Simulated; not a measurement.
**Molecular dynamics of GaH3O (part 1 of 5)**

GaH3O, computed with RKS PBE/def2-SVP.

It belongs to a series of runs on one base structure; here: dynamics from the highest image of the converged band.

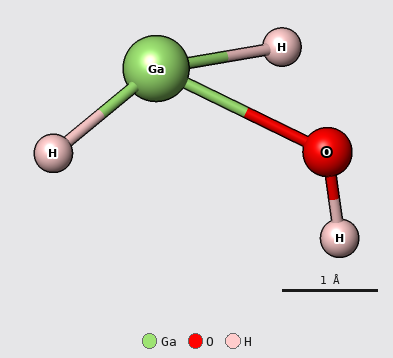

Figure 1. The structure as given in the input (ball-and-stick view, seen at a tilt). Sticks mark near contacts.

## Input file
```yaml
crystal:
  periodic: [false, false, false]
  atoms:
    - { symbol: Ga, position_ang: [0.230527, 0.137044, -0.45323] }
    - { symbol: O, position_ang: [0.888804, 0.16679, 1.44965] }
    - { symbol: H, position_ang: [0.621876, -0.496693, 2.125431] }
    - { symbol: H, position_ang: [1.680609, -0.161941, 0.288021] }
    - { symbol: H, position_ang: [-1.376514, 0.073399, -0.581469] }
basis:
  gaussian: { orbitals: def2-SVP }
hamiltonian:
  xc: pbe
md:
  timestep: 0.5
  n_steps: 200
  ensemble: nve
  temperature: 100.0
  initial_velocities: maxwell_boltzmann
  seed: 2140
```

Launched with:
```bash
dft run input.yaml --threads 1 --pin off --max-ram 2048MiB --backend cpu --events-out ev --progress --plain --runs-dir out
```

## Output
```
Engine: dft, aarch64-unknown-linux-gnu
Functional definition: PBE
  parameter kappa = 0.804
  parameter beta = 0.06672455060314922
  exchange = pbe_x(kappa = kappa, mu = beta*pi^2/3)
  correlation = pbe_c(beta = beta)
672 factors; their error is unknown
mean field evaluation 1: about -54444.7553 eV, gradient 6.7e1 eV
mean field evaluation 2: about -54289.2911 eV, gradient 2.1e2 eV
mean field evaluation 4: about -54450.0379 eV, gradient 3.6e1 eV
mean field evaluation 8: about -54453.2821 eV, gradient 1.7e-1 eV
mean field evaluation 16: about -54453.2564 eV, gradient 6.4e-5 eV
mean field -54453.25636094 eV, -2001.1202615218 hartree, gradient 6.4e-5 eV, S^2 0.000000; 0 other end points of the search recorded, 0 dependent functions left out
the calculation of the forces begins
reference -54453.25639399 eV, -2001.1202627361 hartree; 21, 21 occupied and 40, 40 virtual orbitals, 672 factors
md step     0: t =     0.00 fs  T =   100.0 K  F+E_penalty+E_count = -54453.25636094 eV  E_kin = 0.038778 eV  conserved = -54453.21758294 eV  (25 SCF iters)
these checks for a lower state are left out or cut short: starts, cluster_reference, orbital_swaps, neighbouring_geometries, increment
672 factors; their error is unknown
mean field -54453.25588423 eV, -2001.1202440030 hartree, gradient 1.8e-5 eV, S^2 0.000000; 0 other end points of the search recorded, 0 dependent functions left out
the calculation of the forces begins
reference -54453.25591728 eV, -2001.1202452174 hartree; 21, 21 occupied and 40, 40 virtual orbitals, 672 factors
md step     1: t =     0.50 fs  T =    98.8 K  F+E_penalty+E_count = -54453.25588423 eV  E_kin = 0.038304 eV  conserved = -54453.21757984 eV  (28 SCF iters)
[... from here on the SCF iterations and repeated set-up lines of each step are left out, up to the last step ...]
md step     2: t =     1.00 fs  T =    95.3 K  F+E_penalty+E_count = -54453.25451387 eV  E_kin = 0.036945 eV  conserved = -54453.21756892 eV  (27 SCF iters)
md step     3: t =     1.50 fs  T =    89.9 K  F+E_penalty+E_count = -54453.25242689 eV  E_kin = 0.034874 eV  conserved = -54453.21755252 eV  (27 SCF iters)
md step     4: t =     2.00 fs  T =    83.4 K  F+E_penalty+E_count = -54453.24988528 eV  E_kin = 0.032351 eV  conserved = -54453.21753386 eV  (27 SCF iters)
md step     5: t =     2.50 fs  T =    76.5 K  F+E_penalty+E_count = -54453.24718679 eV  E_kin = 0.029671 eV  conserved = -54453.21751556 eV  (28 SCF iters)
md step     6: t =     3.00 fs  T =    69.9 K  F+E_penalty+E_count = -54453.24462078 eV  E_kin = 0.027121 eV  conserved = -54453.21750001 eV  (27 SCF iters)
md step     7: t =     3.50 fs  T =    64.3 K  F+E_penalty+E_count = -54453.24243704 eV  E_kin = 0.024949 eV  conserved = -54453.21748765 eV  (27 SCF iters)
md step     8: t =     4.00 fs  T =    60.2 K  F+E_penalty+E_count = -54453.24083534 eV  E_kin = 0.023357 eV  conserved = -54453.21747842 eV  (27 SCF iters)
md step     9: t =     4.50 fs  T =    58.0 K  F+E_penalty+E_count = -54453.23996554 eV  E_kin = 0.022493 eV  conserved = -54453.21747219 eV  (27 SCF iters)
md step    10: t =     5.00 fs  T =    57.9 K  F+E_penalty+E_count = -54453.23992958 eV  E_kin = 0.022460 eV  conserved = -54453.21746915 eV  (27 SCF iters)
md step    11: t =     5.50 fs  T =    60.1 K  F+E_penalty+E_count = -54453.24077809 eV  E_kin = 0.023308 eV  conserved = -54453.21746988 eV  (27 SCF iters)
md step    12: t =     6.00 fs  T =    64.5 K  F+E_penalty+E_count = -54453.24250145 eV  E_kin = 0.025027 eV  conserved = -54453.21747492 eV  (27 SCF iters)
md step    13: t =     6.50 fs  T =    71.0 K  F+E_penalty+E_count = -54453.24502128 eV  E_kin = 0.027537 eV  conserved = -54453.21748417 eV  (27 SCF iters)
md step    14: t =     7.00 fs  T =    79.2 K  F+E_penalty+E_count = -54453.24819148 eV  E_kin = 0.030695 eV  conserved = -54453.21749660 eV  (27 SCF iters)
md step    15: t =     7.50 fs  T =    88.5 K  F+E_penalty+E_count = -54453.25181492 eV  E_kin = 0.034305 eV  conserved = -54453.21750995 eV  (27 SCF iters)
md step    16: t =     8.00 fs  T =    98.4 K  F+E_penalty+E_count = -54453.25567884 eV  E_kin = 0.038158 eV  conserved = -54453.21752116 eV  (27 SCF iters)
md step    17: t =     8.50 fs  T =   108.5 K  F+E_penalty+E_count = -54453.25960392 eV  E_kin = 0.042077 eV  conserved = -54453.21752676 eV  (27 SCF iters)
md step    18: t =     9.00 fs  T =   118.6 K  F+E_penalty+E_count = -54453.26349852 eV  E_kin = 0.045974 eV  conserved = -54453.21752424 eV  (28 SCF iters)
md step    19: t =     9.50 fs  T =   128.7 K  F+E_penalty+E_count = -54453.26740375 eV  E_kin = 0.049891 eV  conserved = -54453.21751245 eV  (27 SCF iters)
md step    20: t =    10.00 fs  T =   139.3 K  F+E_penalty+E_count = -54453.27151620 eV  E_kin = 0.054026 eV  conserved = -54453.21749010 eV  (27 SCF iters)
md step    21: t =    10.50 fs  T =   151.4 K  F+E_penalty+E_count = -54453.27618935 eV  E_kin = 0.058729 eV  conserved = -54453.21746014 eV  (27 SCF iters)
md step    22: t =    11.00 fs  T =   166.3 K  F+E_penalty+E_count = -54453.28190065 eV  E_kin = 0.064475 eV  conserved = -54453.21742539 eV  (27 SCF iters)
md step    23: t =    11.50 fs  T =   185.2 K  F+E_penalty+E_count = -54453.28920968 eV  E_kin = 0.071821 eV  conserved = -54453.21738874 eV  (27 SCF iters)
md step    24: t =    12.00 fs  T =   209.8 K  F+E_penalty+E_count = -54453.29871672 eV  E_kin = 0.081365 eV  conserved = -54453.21735129 eV  (26 SCF iters)
md step    25: t =    12.50 fs  T =   241.7 K  F+E_penalty+E_count = -54453.31104125 eV  E_kin = 0.093728 eV  conserved = -54453.21731330 eV  (26 SCF iters)
md step    26: t =    13.00 fs  T =   282.5 K  F+E_penalty+E_count = -54453.32682130 eV  E_kin = 0.109548 eV  conserved = -54453.21727376 eV  (24 SCF iters)
md step    27: t =    13.50 fs  T =   333.9 K  F+E_penalty+E_count = -54453.34673004 eV  E_kin = 0.129498 eV  conserved = -54453.21723181 eV  (24 SCF iters)
md step    28: t =    14.00 fs  T =   397.9 K  F+E_penalty+E_count = -54453.37149206 eV  E_kin = 0.154305 eV  conserved = -54453.21718721 eV  (24 SCF iters)
md step    29: t =    14.50 fs  T =   476.4 K  F+E_penalty+E_count = -54453.40188543 eV  E_kin = 0.184744 eV  conserved = -54453.21714164 eV  (24 SCF iters)
md step    30: t =    15.00 fs  T =   571.5 K  F+E_penalty+E_count = -54453.43871786 eV  E_kin = 0.221619 eV  conserved = -54453.21709837 eV  (24 SCF iters)
md step    31: t =    15.50 fs  T =   685.2 K  F+E_penalty+E_count = -54453.48277897 eV  E_kin = 0.265717 eV  conserved = -54453.21706175 eV  (24 SCF iters)
md step    32: t =    16.00 fs  T =   819.4 K  F+E_penalty+E_count = -54453.53477594 eV  E_kin = 0.317740 eV  conserved = -54453.21703617 eV  (24 SCF iters)
md step    33: t =    16.50 fs  T =   975.4 K  F+E_penalty+E_count = -54453.59526566 eV  E_kin = 0.378239 eV  conserved = -54453.21702625 eV  (24 SCF iters)
md step    34: t =    17.00 fs  T =  1154.1 K  F+E_penalty+E_count = -54453.66459116 eV  E_kin = 0.447555 eV  conserved = -54453.21703606 eV  (24 SCF iters)
md step    35: t =    17.50 fs  T =  1355.8 K  F+E_penalty+E_count = -54453.74282807 eV  E_kin = 0.525761 eV  conserved = -54453.21706712 eV  (24 SCF iters)
md step    36: t =    18.00 fs  T =  1579.8 K  F+E_penalty+E_count = -54453.82975126 eV  E_kin = 0.612628 eV  conserved = -54453.21712368 eV  (24 SCF iters)
md step    37: t =    18.50 fs  T =  1824.7 K  F+E_penalty+E_count = -54453.92480072 eV  E_kin = 0.707594 eV  conserved = -54453.21720639 eV  (24 SCF iters)
md step    38: t =    19.00 fs  T =  2088.2 K  F+E_penalty+E_count = -54454.02706299 eV  E_kin = 0.809748 eV  conserved = -54453.21731492 eV  (24 SCF iters)
md step    39: t =    19.50 fs  T =  2366.8 K  F+E_penalty+E_count = -54454.13526040 eV  E_kin = 0.917809 eV  conserved = -54453.21745162 eV  (24 SCF iters)
md step    40: t =    20.00 fs  T =  2656.5 K  F+E_penalty+E_count = -54454.24774411 eV  E_kin = 1.030132 eV  conserved = -54453.21761207 eV  (24 SCF iters)
md step    41: t =    20.50 fs  T =  2952.0 K  F+E_penalty+E_count = -54454.36253549 eV  E_kin = 1.144744 eV  conserved = -54453.21779154 eV  (26 SCF iters)
md step    42: t =    21.00 fs  T =  3247.7 K  F+E_penalty+E_count = -54454.47739160 eV  E_kin = 1.259409 eV  conserved = -54453.21798227 eV  (24 SCF iters)
md step    43: t =    21.50 fs  T =  3537.4 K  F+E_penalty+E_count = -54454.58991247 eV  E_kin = 1.371739 eV  conserved = -54453.21817318 eV  (24 SCF iters)
md step    44: t =    22.00 fs  T =  3814.9 K  F+E_penalty+E_count = -54454.69769133 eV  E_kin = 1.479336 eV  conserved = -54453.21835523 eV  (24 SCF iters)
md step    45: t =    22.50 fs  T =  4074.3 K  F+E_penalty+E_count = -54454.79845707 eV  E_kin = 1.579937 eV  conserved = -54453.21852012 eV  (24 SCF iters)
md step    46: t =    23.00 fs  T =  4310.5 K  F+E_penalty+E_count = -54454.89020271 eV  E_kin = 1.671544 eV  conserved = -54453.21865822 eV  (24 SCF iters)
md step    47: t =    23.50 fs  T =  4519.3 K  F+E_penalty+E_count = -54454.97128411 eV  E_kin = 1.752513 eV  conserved = -54453.21877075 eV  (23 SCF iters)
md step    48: t =    24.00 fs  T =  4697.4 K  F+E_penalty+E_count = -54455.04043058 eV  E_kin = 1.821575 eV  conserved = -54453.21885544 eV  (24 SCF iters)
md step    49: t =    24.50 fs  T =  4842.5 K  F+E_penalty+E_count = -54455.09674844 eV  E_kin = 1.877834 eV  conserved = -54453.21891423 eV  (23 SCF iters)
md step    50: t =    25.00 fs  T =  4953.2 K  F+E_penalty+E_count = -54455.13969405 eV  E_kin = 1.920747 eV  conserved = -54453.21894709 eV  (23 SCF iters)
md step    51: t =    25.50 fs  T =  5028.9 K  F+E_penalty+E_count = -54455.16905478 eV  E_kin = 1.950099 eV  conserved = -54453.21895602 eV  (23 SCF iters)
md step    52: t =    26.00 fs  T =  5069.9 K  F+E_penalty+E_count = -54455.18492770 eV  E_kin = 1.965988 eV  conserved = -54453.21894009 eV  (24 SCF iters)
md step    53: t =    26.50 fs  T =  5077.2 K  F+E_penalty+E_count = -54455.18771915 eV  E_kin = 1.968818 eV  conserved = -54453.21890119 eV  (24 SCF iters)
md step    54: t =    27.00 fs  T =  5052.6 K  F+E_penalty+E_count = -54455.17813337 eV  E_kin = 1.959293 eV  conserved = -54453.21884027 eV  (24 SCF iters)
md step    55: t =    27.50 fs  T =  4998.7 K  F+E_penalty+E_count = -54455.15715886 eV  E_kin = 1.938399 eV  conserved = -54453.21876025 eV  (23 SCF iters)
md step    56: t =    28.00 fs  T =  4918.7 K  F+E_penalty+E_count = -54455.12603622 eV  E_kin = 1.907370 eV  conserved = -54453.21866665 eV  (23 SCF iters)
md step    57: t =    28.50 fs  T =  4816.2 K  F+E_penalty+E_count = -54455.08619601 eV  E_kin = 1.867631 eV  conserved = -54453.21856535 eV  (23 SCF iters)
md step    58: t =    29.00 fs  T =  4695.2 K  F+E_penalty+E_count = -54455.03918079 eV  E_kin = 1.820716 eV  conserved = -54453.21846480 eV  (24 SCF iters)
md step    59: t =    29.50 fs  T =  4559.7 K  F+E_penalty+E_count = -54454.98654610 eV  E_kin = 1.768177 eV  conserved = -54453.21836881 eV  (24 SCF iters)
md step    60: t =    30.00 fs  T =  4413.6 K  F+E_penalty+E_count = -54454.92978132 eV  E_kin = 1.711499 eV  conserved = -54453.21828268 eV  (24 SCF iters)
md step    61: t =    30.50 fs  T =  4260.2 K  F+E_penalty+E_count = -54454.87024494 eV  E_kin = 1.652036 eV  conserved = -54453.21820876 eV  (24 SCF iters)
md step    62: t =    31.00 fs  T =  4102.8 K  F+E_penalty+E_count = -54454.80913291 eV  E_kin = 1.590987 eV  conserved = -54453.21814627 eV  (24 SCF iters)
md step    63: t =    31.50 fs  T =  3943.9 K  F+E_penalty+E_count = -54454.74747754 eV  E_kin = 1.529383 eV  conserved = -54453.21809439 eV  (25 SCF iters)
md step    64: t =    32.00 fs  T =  3785.9 K  F+E_penalty+E_count = -54454.68616226 eV  E_kin = 1.468111 eV  conserved = -54453.21805082 eV  (24 SCF iters)
md step    65: t =    32.50 fs  T =  3630.7 K  F+E_penalty+E_count = -54454.62594113 eV  E_kin = 1.407926 eV  conserved = -54453.21801515 eV  (24 SCF iters)
md step    66: t =    33.00 fs  T =  3479.9 K  F+E_penalty+E_count = -54454.56743886 eV  E_kin = 1.349452 eV  conserved = -54453.21798729 eV  (24 SCF iters)
md step    67: t =    33.50 fs  T =  3334.8 K  F+E_penalty+E_count = -54454.51114140 eV  E_kin = 1.293174 eV  conserved = -54453.21796749 eV  (26 SCF iters)
md step    68: t =    34.00 fs  T =  3196.2 K  F+E_penalty+E_count = -54454.45738603 eV  E_kin = 1.239430 eV  conserved = -54453.21795648 eV  (26 SCF iters)
md step    69: t =    34.50 fs  T =  3064.6 K  F+E_penalty+E_count = -54454.40635444 eV  E_kin = 1.188401 eV  conserved = -54453.21795298 eV  (26 SCF iters)
md step    70: t =    35.00 fs  T =  2940.1 K  F+E_penalty+E_count = -54454.35808401 eV  E_kin = 1.140129 eV  conserved = -54453.21795533 eV  (24 SCF iters)
md step    71: t =    35.50 fs  T =  2822.6 K  F+E_penalty+E_count = -54454.31250089 eV  E_kin = 1.094541 eV  conserved = -54453.21796026 eV  (24 SCF iters)
md step    72: t =    36.00 fs  T =  2711.6 K  F+E_penalty+E_count = -54454.26947803 eV  E_kin = 1.051514 eV  conserved = -54453.21796362 eV  (24 SCF iters)
md step    73: t =    36.50 fs  T =  2607.0 K  F+E_penalty+E_count = -54454.22890204 eV  E_kin = 1.010939 eV  conserved = -54453.21796344 eV  (23 SCF iters)
md step    74: t =    37.00 fs  T =  2508.5 K  F+E_penalty+E_count = -54454.19072279 eV  E_kin = 0.972764 eV  conserved = -54453.21795834 eV  (23 SCF iters)
md step    75: t =    37.50 fs  T =  2416.4 K  F+E_penalty+E_count = -54454.15497694 eV  E_kin = 0.937028 eV  conserved = -54453.21794938 eV  (23 SCF iters)
md step    76: t =    38.00 fs  T =  2330.8 K  F+E_penalty+E_count = -54454.12176945 eV  E_kin = 0.903825 eV  conserved = -54453.21794407 eV  (24 SCF iters)
md step    77: t =    38.50 fs  T =  2251.9 K  F+E_penalty+E_count = -54454.09119837 eV  E_kin = 0.873250 eV  conserved = -54453.21794822 eV  (24 SCF iters)
md step    78: t =    39.00 fs  T =  2179.8 K  F+E_penalty+E_count = -54454.06326766 eV  E_kin = 0.845301 eV  conserved = -54453.21796688 eV  (24 SCF iters)
md step    79: t =    39.50 fs  T =  2114.1 K  F+E_penalty+E_count = -54454.03781895 eV  E_kin = 0.819819 eV  conserved = -54453.21799985 eV  (24 SCF iters)
md step    80: t =    40.00 fs  T =  2054.0 K  F+E_penalty+E_count = -54454.01454688 eV  E_kin = 0.796506 eV  conserved = -54453.21804075 eV  (24 SCF iters)
md step    81: t =    40.50 fs  T =  1998.7 K  F+E_penalty+E_count = -54453.99313860 eV  E_kin = 0.775071 eV  conserved = -54453.21806772 eV  (23 SCF iters)
md step    82: t =    41.00 fs  T =  1948.3 K  F+E_penalty+E_count = -54453.97357773 eV  E_kin = 0.755522 eV  conserved = -54453.21805572 eV  (24 SCF iters)
md step    83: t =    41.50 fs  T =  1904.5 K  F+E_penalty+E_count = -54453.95651096 eV  E_kin = 0.738528 eV  conserved = -54453.21798270 eV  (24 SCF iters)
md step    84: t =    42.00 fs  T =  1871.4 K  F+E_penalty+E_count = -54453.94353450 eV  E_kin = 0.725689 eV  conserved = -54453.21784546 eV  (25 SCF iters)
md step    85: t =    42.50 fs  T =  1855.5 K  F+E_penalty+E_count = -54453.93718030 eV  E_kin = 0.719507 eV  conserved = -54453.21767328 eV  (24 SCF iters)
md step    86: t =    43.00 fs  T =  1864.2 K  F+E_penalty+E_count = -54453.94041709 eV  E_kin = 0.722890 eV  conserved = -54453.21752695 eV  (24 SCF iters)
md step    87: t =    43.50 fs  T =  1903.6 K  F+E_penalty+E_count = -54453.95567455 eV  E_kin = 0.738192 eV  conserved = -54453.21748253 eV  (24 SCF iters)
md step    88: t =    44.00 fs  T =  1975.6 K  F+E_penalty+E_count = -54453.98368588 eV  E_kin = 0.766090 eV  conserved = -54453.21759545 eV  (24 SCF iters)
md step    89: t =    44.50 fs  T =  2075.4 K  F+E_penalty+E_count = -54454.02267203 eV  E_kin = 0.804804 eV  conserved = -54453.21786782 eV  (23 SCF iters)
md step    90: t =    45.00 fs  T =  2192.2 K  F+E_penalty+E_count = -54454.06831789 eV  E_kin = 0.850074 eV  conserved = -54453.21824362 eV  (23 SCF iters)
md step    91: t =    45.50 fs  T =  2310.6 K  F+E_penalty+E_count = -54454.11462406 eV  E_kin = 0.895992 eV  conserved = -54453.21863223 eV  (24 SCF iters)
md step    92: t =    46.00 fs  T =  2414.6 K  F+E_penalty+E_count = -54454.15529698 eV  E_kin = 0.936353 eV  conserved = -54453.21894409 eV  (23 SCF iters)
md step    93: t =    46.50 fs  T =  2491.1 K  F+E_penalty+E_count = -54454.18512812 eV  E_kin = 0.966006 eV  conserved = -54453.21912223 eV  (23 SCF iters)
md step    94: t =    47.00 fs  T =  2531.7 K  F+E_penalty+E_count = -54454.20089813 eV  E_kin = 0.981745 eV  conserved = -54453.21915287 eV  (24 SCF iters)
md step    95: t =    47.50 fs  T =  2533.9 K  F+E_penalty+E_count = -54454.20164061 eV  E_kin = 0.982583 eV  conserved = -54453.21905768 eV  (24 SCF iters)
md step    96: t =    48.00 fs  T =  2500.1 K  F+E_penalty+E_count = -54454.18837156 eV  E_kin = 0.969497 eV  conserved = -54453.21887490 eV  (24 SCF iters)
md step    97: t =    48.50 fs  T =  2436.7 K  F+E_penalty+E_count = -54454.16353600 eV  E_kin = 0.944889 eV  conserved = -54453.21864682 eV  (23 SCF iters)
md step    98: t =    49.00 fs  T =  2351.8 K  F+E_penalty+E_count = -54454.13038760 eV  E_kin = 0.911982 eV  conserved = -54453.21840516 eV  (24 SCF iters)
md step    99: t =    49.50 fs  T =  2254.6 K  F+E_penalty+E_count = -54454.09247573 eV  E_kin = 0.874303 eV  conserved = -54453.21817259 eV  (24 SCF iters)
md step   100: t =    50.00 fs  T =  2154.1 K  F+E_penalty+E_count = -54454.05329001 eV  E_kin = 0.835329 eV  conserved = -54453.21796084 eV  (25 SCF iters)
md step   101: t =    50.50 fs  T =  2058.6 K  F+E_penalty+E_count = -54454.01605928 eV  E_kin = 0.798284 eV  conserved = -54453.21777550 eV  (26 SCF iters)
md step   102: t =    51.00 fs  T =  1975.4 K  F+E_penalty+E_count = -54453.98364978 eV  E_kin = 0.766032 eV  conserved = -54453.21761823 eV  (26 SCF iters)
md step   103: t =    51.50 fs  T =  1911.0 K  F+E_penalty+E_count = -54453.95852304 eV  E_kin = 0.741034 eV  conserved = -54453.21748913 eV  (26 SCF iters)
md step   104: t =    52.00 fs  T =  1870.5 K  F+E_penalty+E_count = -54453.94271726 eV  E_kin = 0.725329 eV  conserved = -54453.21738816 eV  (26 SCF iters)
md step   105: t =    52.50 fs  T =  1858.1 K  F+E_penalty+E_count = -54453.93783260 eV  E_kin = 0.720517 eV  conserved = -54453.21731566 eV  (26 SCF iters)
md step   106: t =    53.00 fs  T =  1876.7 K  F+E_penalty+E_count = -54453.94501453 eV  E_kin = 0.727742 eV  conserved = -54453.21727265 eV  (26 SCF iters)
md step   107: t =    53.50 fs  T =  1928.1 K  F+E_penalty+E_count = -54453.96493407 eV  E_kin = 0.747673 eV  conserved = -54453.21726069 eV  (26 SCF iters)
md step   108: t =    54.00 fs  T =  2012.7 K  F+E_penalty+E_count = -54453.99776280 eV  E_kin = 0.780480 eV  conserved = -54453.21728240 eV  (26 SCF iters)
md step   109: t =    54.50 fs  T =  2129.5 K  F+E_penalty+E_count = -54454.04313681 eV  E_kin = 0.825795 eV  conserved = -54453.21734197 eV  (26 SCF iters)
md step   110: t =    55.00 fs  T =  2276.2 K  F+E_penalty+E_count = -54454.10010172 eV  E_kin = 0.882656 eV  conserved = -54453.21744561 eV  (26 SCF iters)
md step   111: t =    55.50 fs  T =  2448.4 K  F+E_penalty+E_count = -54454.16703282 eV  E_kin = 0.949432 eV  conserved = -54453.21760052 eV  (26 SCF iters)
md step   112: t =    56.00 fs  T =  2640.0 K  F+E_penalty+E_count = -54454.24154234 eV  E_kin = 1.023729 eV  conserved = -54453.21781364 eV  (26 SCF iters)
md step   113: t =    56.50 fs  T =  2842.6 K  F+E_penalty+E_count = -54454.32040533 eV  E_kin = 1.102319 eV  conserved = -54453.21808604 eV  (26 SCF iters)
md step   114: t =    57.00 fs  T =  3046.0 K  F+E_penalty+E_count = -54454.39957473 eV  E_kin = 1.181168 eV  conserved = -54453.21840632 eV  (26 SCF iters)
md step   115: t =    57.50 fs  T =  3238.0 K  F+E_penalty+E_count = -54454.47437830 eV  E_kin = 1.255635 eV  conserved = -54453.21874302 eV  (26 SCF iters)
md step   116: t =    58.00 fs  T =  3406.5 K  F+E_penalty+E_count = -54454.54000201 eV  E_kin = 1.320958 eV  conserved = -54453.21904426 eV  (26 SCF iters)
md step   117: t =    58.50 fs  T =  3540.8 K  F+E_penalty+E_count = -54454.59229670 eV  E_kin = 1.373064 eV  conserved = -54453.21923320 eV  (26 SCF iters)
md step   118: t =    59.00 fs  T =  3635.2 K  F+E_penalty+E_count = -54454.62887298 eV  E_kin = 1.409640 eV  conserved = -54453.21923302 eV  (26 SCF iters)
md step   119: t =    59.50 fs  T =  3690.8 K  F+E_penalty+E_count = -54454.65019756 eV  E_kin = 1.431208 eV  conserved = -54453.21898966 eV  (26 SCF iters)
```

Time and hardware: the PBE/def2-SVP dynamics run behind this (5 atoms in its input) took 3.4 min (wall time) on one thread of Arm Neoverse V1, with a peak memory of 0.099 GiB. The host was shared, so the time is rough. The program was a development build.
